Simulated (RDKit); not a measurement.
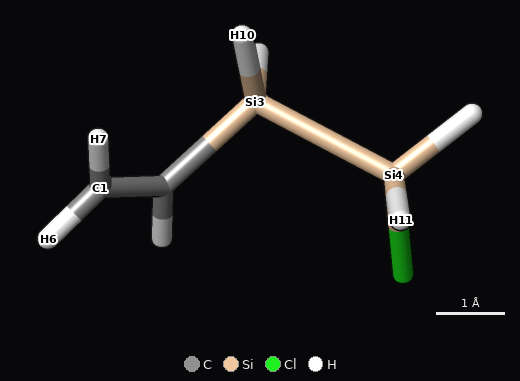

*The structure as given in the input (stick view, seen at a tilt; atoms are numbered from 1 in the order of the input).*

Bond lengths as drawn: Cl–Si 2.07 Å, C–C 1.33 Å, C–H 1.09 Å, C–Si 1.86 Å, H–Si 1.49 Å and Si–Si 2.34 Å.

# Single-point calculation, with input and output: C$_{2}$H$_{7}$ClSi$_{2}$

C$_{2}$H$_{7}$ClSi$_{2}$, SMILES C=C[SiH2][SiH2]Cl, computed with UFF (RDKit 2026.09.1).

The geometry comes from this level: PBE0-D4/def2-TZVP.

What the program printed:
```
perceived SMILES: C=C[SiH2][SiH2]Cl
UFF energy 3.34976 kcal/mol, gradient norm 51.1955 kcal/mol/angstrom
```

This output came from the following input.

Input (run.py):
```python
# UFF energy with RDKit
import json
import numpy as np
from rdkit import Chem
from rdkit.Chem import AllChem
from rdkit.Chem import rdDetermineBonds

molecule = Chem.MolFromXYZFile("mol.xyz")
rdDetermineBonds.DetermineBonds(molecule, charge=0)
print("perceived SMILES:", Chem.MolToSmiles(Chem.RemoveHs(molecule)))
symbols = [a.GetSymbol() for a in molecule.GetAtoms()]
start = molecule.GetConformer().GetPositions().copy()

ff = AllChem.UFFGetMoleculeForceField(molecule)
e = ff.CalcEnergy()
g = np.array(ff.CalcGrad()).reshape(-1, 3)
print(f"UFF energy {e:.5f} kcal/mol, gradient norm {np.linalg.norm(g):.4f} kcal/mol/angstrom")
json.dump(dict(symbols=symbols, start=start.tolist(), energy=e, gradient=g.tolist()), open("results.json", "w"))
```

File mol.xyz:
```
12

C     -0.950400     1.755100     1.235700
C     -0.704500     1.148200     0.077800
Si     0.890100     0.269100    -0.295300
Si     0.468400    -2.015200    -0.593500
Cl    -0.977500    -2.200300    -2.062900
H     -1.898900     2.244000     1.439600
H     -0.212100     1.792200     2.031800
H     -1.485000     1.141800    -0.681100
H      1.511700     0.779200    -1.548600
H      1.839400     0.458000     0.837200
H     -0.066900    -2.651700     0.637200
H      1.662700    -2.775800    -1.043800
```

Launched with:
```bash
python run.py
```

Key numbers:

```json
{"quantity": "outcome", "value": "converged"}
{"quantity": "total energy", "value": "0.005338 hartree"}
{"quantity": "largest force", "value": "1.336 eV/Å"}
{"quantity": "hardware", "value": "1 thread of Arm Neoverse V1, 24 GiB of memory available, shared host"}
{"quantity": "peak memory", "value": "0.075 GiB"}
```

Cost: the RDKit run behind this (12 atoms in its input) needed 0.2 s of wall time on one thread of Arm Neoverse V1. The machine was shared with other jobs, which can slow a run.
